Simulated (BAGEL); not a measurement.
# [C3H5]− (SMILES C=C[CH2-]): HF/STO-3G (density fitting with qzvpp-jkfit)

Aim: the vertical ionisation energy of [C3H5]− at HF/STO-3G (density fitting with qzvpp-jkfit), from 2 runs. 

The calculation is run with BAGEL 1.2.2.

1 further run of the same task is left out (it didn't finish).

## 1. The structure to begin with

The species is [C3H5]− (8 atoms), meant as a singlet with charge -1. SMILES: `C=C[CH2-]`. Geometry: relaxed at GFN2-xTB. This is one conformer, not always the lowest.

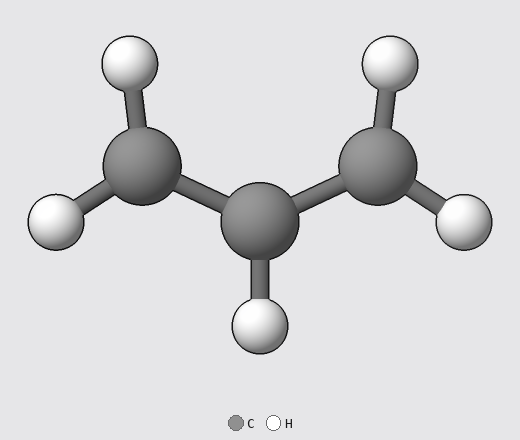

The structure, seen from a chosen angle (carbon grey, hydrogen white).

## 2. The energy at HF/STO-3G (density fitting with qzvpp-jkfit)

Input file input.json:

```json
{ "bagel": [

{
  "title": "molecule",
  "basis": "sto-3g",
  "df_basis": "qzvpp-jkfit",
  "angstrom": true,
  "geometry": [
    { "atom": "C", "xyz": [      -0.442920,       0.972840,      -0.656060 ] },
    { "atom": "C", "xyz": [       0.234840,       0.220100,       0.271580 ] },
    { "atom": "C", "xyz": [       0.265400,      -1.142430,       0.444810 ] },
    { "atom": "H", "xyz": [      -1.078560,       0.521640,      -1.409180 ] },
    { "atom": "H", "xyz": [      -0.368470,       2.055030,      -0.681190 ] },
    { "atom": "H", "xyz": [       0.847520,       0.794620,       0.981140 ] },
    { "atom": "H", "xyz": [      -0.302810,      -1.815020,      -0.187050 ] },
    { "atom": "H", "xyz": [       0.845000,      -1.606780,       1.235950 ] }
  ]
},

{ "title": "hf", "charge": -1 },

{ "title": "print", "file": "orbitals.molden", "orbitals": true }

]}
```

On the command line:

```
$ BAGEL_NUM_THREADS=1 BAGEL input.json > input.out
```

Output:

```text
* using 1 threads per process

  ===============================================================
  ===============================================================

  *** Geometry ***

  { "atom" : "C", "xyz" : [     -0.836997,      1.838401,     -1.239774 ] },
  { "atom" : "C", "xyz" : [      0.443783,      0.415929,      0.513212 ] },
  { "atom" : "C", "xyz" : [      0.501533,     -2.158880,      0.840569 ] },
  { "atom" : "H", "xyz" : [     -2.038183,      0.985757,     -2.662964 ] },
  { "atom" : "H", "xyz" : [     -0.696307,      3.883444,     -1.287263 ] },
  { "atom" : "H", "xyz" : [      1.601581,      1.501614,      1.854086 ] },
  { "atom" : "H", "xyz" : [     -0.572228,     -3.429891,     -0.353473 ] },
  { "atom" : "H", "xyz" : [      1.596819,     -3.036374,      2.335607 ] },

  Number of auxiliary basis functions:      315

  Since a DF basis is specified, we compute 2- and 3-index integrals:
    o Being stored without compression. Storage requirement is 0.001 GB

  Number of basis functions:       20
  Number of electrons      :       23

    * METHOD: MOLECULE                             0.06

  *** RHF ***

  === Nuclear Repulsion ===
    64.9527430804

      * DIIS with orbital gradients will be used.

  === RHF iteration (sto-3g) ===
      0       -114.79422551          0.01641779           0.00
      1       -114.83614162          0.00293429           0.00
      2       -114.83764189          0.00094867           0.00
      3       -114.83782538          0.00032886           0.00
      4       -114.83784643          0.00008792           0.00
      5       -114.83784861          0.00000379           0.00
      6       -114.83784862          0.00000064           0.00
      7       -114.83784862          0.00000009           0.00
      8       -114.83784862          0.00000003           0.00
      9       -114.83784862          0.00000001           0.00
    * SCF iteration converged.

    * Permanent dipole moment:
           (   -0.182038,    -0.176332,    -0.219279) a.u.

    * METHOD: HF                                   0.06

    * METHOD: PRINT                                0.00

  ===============================================================
```

It took 0.24 s on 1 thread of Arm Neoverse V1, shared host.

## 3. Doublet neutral C3H5, same level

Input file input.json:

```json
{ "bagel" : [

{
  "title" : "molecule",
  "basis" : "sto-3g",
  "df_basis" : "qzvpp-jkfit",
  "angstrom" : "true",
  "geometry" : [
    { "atom" : "C", "xyz" : [      -0.442920,       0.972840,      -0.656060 ] },
    { "atom" : "C", "xyz" : [       0.234840,       0.220100,       0.271580 ] },
    { "atom" : "C", "xyz" : [       0.265400,      -1.142430,       0.444810 ] },
    { "atom" : "H", "xyz" : [      -1.078560,       0.521640,      -1.409180 ] },
    { "atom" : "H", "xyz" : [      -0.368470,       2.055030,      -0.681190 ] },
    { "atom" : "H", "xyz" : [       0.847520,       0.794620,       0.981140 ] },
    { "atom" : "H", "xyz" : [      -0.302810,      -1.815020,      -0.187050 ] },
    { "atom" : "H", "xyz" : [       0.845000,      -1.606780,       1.235950 ] }
  ]
},

{ "title" : "uhf", "nopen" : 1 },

{ "title" : "print", "file" : "orbitals.molden", "orbitals" : "true" }

]}
```

On the command line:

```
$ BAGEL_NUM_THREADS=1 BAGEL input.json > input.out
```

Output:

```text
* using 1 threads per process

  ===============================================================
  ===============================================================

  *** Geometry ***

  { "atom" : "C", "xyz" : [     -0.836997,      1.838401,     -1.239774 ] },
  { "atom" : "C", "xyz" : [      0.443783,      0.415929,      0.513212 ] },
  { "atom" : "C", "xyz" : [      0.501533,     -2.158880,      0.840569 ] },
  { "atom" : "H", "xyz" : [     -2.038183,      0.985757,     -2.662964 ] },
  { "atom" : "H", "xyz" : [     -0.696307,      3.883444,     -1.287263 ] },
  { "atom" : "H", "xyz" : [      1.601581,      1.501614,      1.854086 ] },
  { "atom" : "H", "xyz" : [     -0.572228,     -3.429891,     -0.353473 ] },
  { "atom" : "H", "xyz" : [      1.596819,     -3.036374,      2.335607 ] },

  Number of auxiliary basis functions:      315

  Since a DF basis is specified, we compute 2- and 3-index integrals:
    o Being stored without compression. Storage requirement is 0.001 GB

  Number of basis functions:       20
  Number of electrons      :       23

    * METHOD: MOLECULE                             0.06

  *** Open-shell HF ***

  === Nuclear Repulsion ===
    64.9527430804

      * DIIS with orbital gradients will be used.

  === UHF iteration (sto-3g) ===
      0       -114.99350612          0.01739662           0.01
      1       -115.02778275          0.00454688           0.01
      2       -115.03938823          0.00120682           0.01
      3       -115.04644782          0.00027496           0.01
      4       -115.04864545          0.00009146           0.01
      5       -115.05103904          0.00004663           0.01
      6       -115.05106289          0.00002096           0.01
      7       -115.05123052          0.00000868           0.01
      8       -115.05123302          0.00000233           0.01
      9       -115.05123469          0.00000102           0.01
     10       -115.05123477          0.00000090           0.01
     11       -115.05123494          0.00000018           0.01
     12       -115.05123494          0.00000005           0.01
     13       -115.05123494          0.00000001           0.01
     14       -115.05123494          0.00000000           0.01
    * SCF iteration converged.

    * S^2 (UHF) is 1.0530

    * Permanent dipole moment:
           (   -0.003057,    -0.004200,    -0.006111) a.u.

    * METHOD: UHF                                  0.11

    * METHOD: PRINT                                0.00

  ===============================================================
```

Run time: 0.3 s. Hardware: 1 thread of Arm Neoverse V1, shared host.

## 4. Outcome

Level: HF/STO-3G (density fitting with qzvpp-jkfit).

```
                                                              quantity          value
                                         singlet [C3H5]−: total energy  -114.83785 Eh
                                          singlet [C3H5]−: HOMO energy        3.86 eV
                                          singlet [C3H5]−: LUMO energy       18.05 eV
singlet [C3H5]−: HOMO–LUMO gap (to an unbound level, set by the basis)       14.19 eV
                                    doublet neutral C3H5: total energy  -115.05123 Eh
                                   doublet neutral C3H5: dipole moment         0.02 D
                                            doublet neutral C3H5: ⟨S²⟩          1.053
                   vertical detachment energy (to the doublet neutral)      -5.807 eV
```

The species is unbound against losing an electron at this level, by 5.81 eV (−134 kcal/mol); missing correlation or diffuse functions can give that sign where the real anion is bound. In a minimal basis such a difference can be off by several eV, whatever the method. The HOMO (singlet [C3H5]−) lies at positive energy, 3.86 eV: the electron is unbound at this level or held by a compact basis; values depend on the basis. ⟨S²⟩ (doublet neutral C3H5) is 1.05 where a pure doublet has 0.75: the reference is spin-contaminated.
